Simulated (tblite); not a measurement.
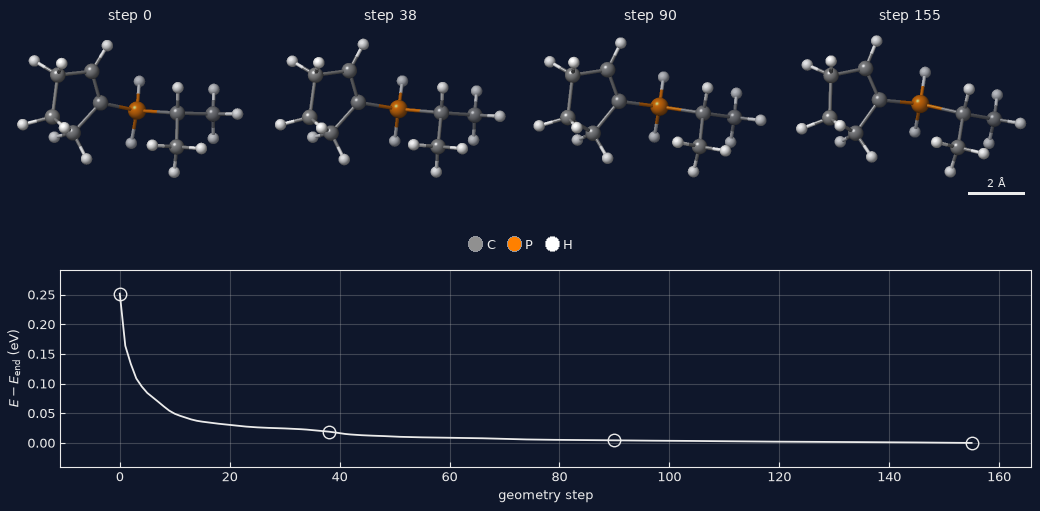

Frames of a relaxation of C8H16P (charge +1), marked on the history of the run. Style: ball-and-stick. Shown at a tilt.

Theory: tblite, GFN2-xTB geometry optimisation, gas phase. 

### Describe the path.

The energy falls by 0.252 eV in 155 geometry steps. The atom that moves furthest after the best rigid fit is an H atom (0.54 Å). Largest moves by element: H 0.54 Å, P 0.34 Å, C 0.26 Å. Near-neighbour distances that change, for instance: C–P 1.735 → 1.777 Å, H–P 1.408 → 1.378 Å, C–C 1.523 → 1.540 Å, C–C 1.496 → 1.512 Å. Bond angles that change, for instance: C–P–C 103.8° → 116.4°, C–P–H 112.7° → 108.3°, C–C–P 113.1° → 109.5°. From step 0 to 38: an H atom moves most (0.19 Å), energy −0.233 eV. From step 38 to 90: H atoms move most (0.21 Å), energy −0.015 eV. From step 90 to 155: an H atom moves most (0.22 Å), energy −0.004 eV.

| step | E − E(0), eV |
| --- | --- |
| 0 | 0.0000 |
| 1 | -0.0880 |
| 2 | -0.1183 |
| 3 | -0.1430 |
| 4 | -0.1567 |
| 5 | -0.1674 |
| 6 | -0.1749 |
| 7 | -0.1824 |
| 8 | -0.1901 |
| 9 | -0.1973 |
| 10 | -0.2025 |
| 18 | -0.2194 |
| 25 | -0.2254 |
| 33 | -0.2286 |
| 41 | -0.2365 |
| 48 | -0.2401 |
| 56 | -0.2424 |
| 63 | -0.2432 |
| 71 | -0.2452 |
| 79 | -0.2465 |
| 86 | -0.2469 |
| 94 | -0.2477 |
| 102 | -0.2482 |
| 109 | -0.2489 |
| 117 | -0.2495 |
| 124 | -0.2497 |
| 132 | -0.2502 |
| 140 | -0.2506 |
| 147 | -0.2511 |
| 155 | -0.2517 |
